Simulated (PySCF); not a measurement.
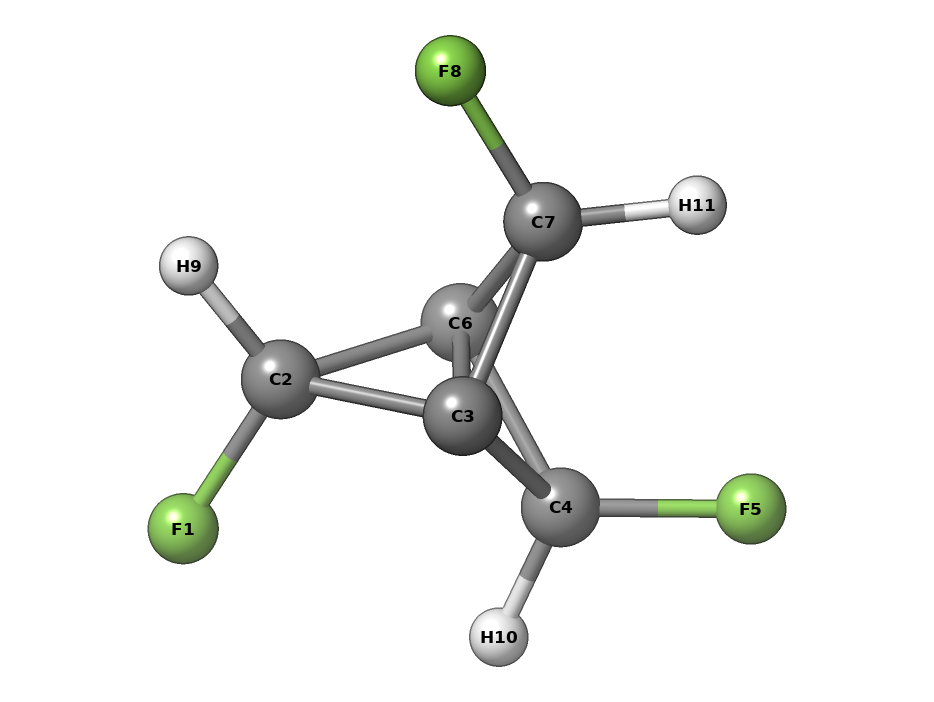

Computed geometry: PBE0-D3(BJ)/def2-SVP optimisation. No frequency run is at hand to confirm it as a minimum. Properties computed with delta-SCF UKS HF, pcX-2 on the ionised atom, pcseg-1 elsewhere, spin-free X2C (PySCF 2.14.0).

Give the core-electron binding energies (to vacuum) of F1 1s, C2 1s, C3 1s.

```tsv
atom	level	binding energy (eV)
F1	1s	693.0
C2	1s	294.6
C3	1s	291.9
```

The PySCF run behind this (11 atoms in its input) took 18 s (wall time) on one thread of Arm Neoverse V1, with a peak memory of 0.51 GiB. The host was shared with other jobs, which can slow a run.
